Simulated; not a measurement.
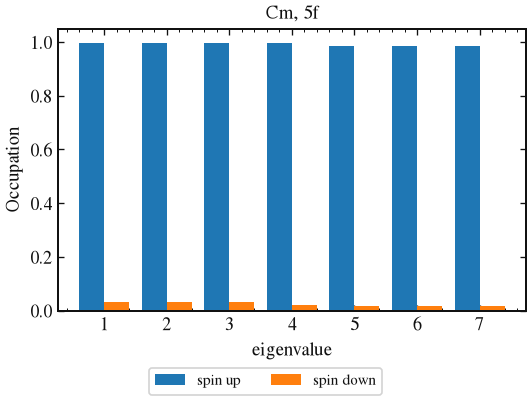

Eigenvalues of the local occupation matrix of the f shell (Löwdin-orthogonalised atomic projectors).

System: CmSi₃, space group Pm-3m (No. 221), 4 atoms in the cell, AuCu3 type.

Method: DFT PBE+U, scalar-relativistic, plane waves, PAW, Ueff = 4 eV on Cm f, spin-polarised, 8×8×8 k mesh, 420 eV cutoff.

**How many states of the shell are filled, counting eigenvalues over 0.6?**

Counting eigenvalues over 0.6 as filled, Cm has 7 filled f states (f⁷), 7 up and 0 down; the eigenvalues sum to 7.1. The small eigenvalues come from mixing with neighbours' orbitals.

The run may have settled in a state above the lowest, so this need not be the ground state. The structure was built from a prototype or by substitution, so it need not be a known phase. Spin-orbit coupling is left out, which matters for Cm.

The PBE+U single point behind this (4 atoms in its input) needed 6.1 s of wall time on 4 threads (processor not recorded). The program was a development build.
